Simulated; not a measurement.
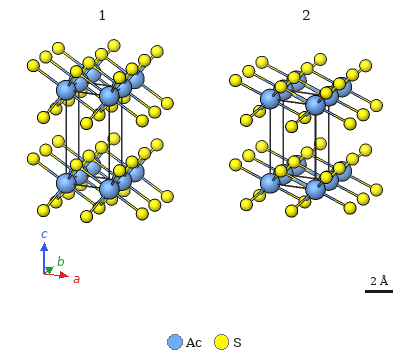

Two geometries of crystalline AcS₂ (built on the CdI2 type) (coarse preliminary run), drawn at one scale. One is the start of a relaxation, the other its converged end. Style: ball-and-stick. Shown: the cell of the calculation, repeated 1 × 2 × 1 with one cell outlined, slightly off an axis.

Theory: DFT PBE, scalar-relativistic, plane waves, PAW. (plane-wave cutoff 600 eV; k-point mesh 6 × 6 × 4; occupations gaussian; smearing width 0.05 eV; no spin polarisation; cell relaxed at fixed volume; force threshold 0.04 eV/Å; at most 40 steps)

### Which one is relaxed?

Structure 2 is the relaxed one. The largest moves relative to the cell, 0.30 Å, are those of S atoms. Ac stays in place. The drawn cell changes at constant volume: a = b 4.407 → 4.630 Å (+5.1 %), c 7.109 → 6.440 Å (−9.4 %). Some distances before and after: Ac–S 3.112 → 2.984 Å. Among the angles between lasting bonds that change: S–Ac–S 89.8° → 78.3°, Ac–S–Ac 90.2° → 101.7°, S–Ac–S 90.2° → 101.7°. The space group stays P-3m1 (No. 164). Over 4 accepted moves (5 points after the start) the energy falls by 171 meV per atom. The largest force component goes from 1.3 to 0.02 eV/Å. Pressure: −3.63 GPa at the start and −0.47 GPa at the end. The SCF was repeated once at an unchanged geometry on a basis and grid sized afresh for the cell, which shifted the energy by less than 0.05 meV per atom at most.

Run time: the PBE fixed-volume relaxation behind this (3 atoms in its input) took 78 s on 2 threads (processor not recorded). The program was a development build.
